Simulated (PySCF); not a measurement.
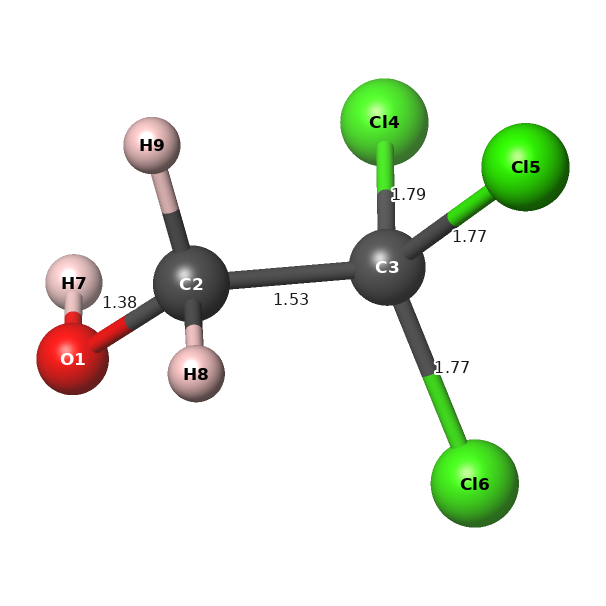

The numbers beside the sticks are distances in Å. Sticks don't show bond order. The computed structure is the end point of a PBE0-D3(BJ)/def2-SVP optimisation. No frequency run is at hand to confirm it as a minimum.

Question: Assign a bond order to each marked bond.

Answer: O1–C2 single; C2–C3 single; C3–Cl4 single; C3–Cl5 single; C3–Cl6 single.

Question: Write the SMILES.

Answer: OCC(Cl)(Cl)Cl

Timing: the PBE0-D3(BJ)/def2-SVP geometry optimisation behind this (9 atoms in its input) took 27 s on one thread (processor not recorded).
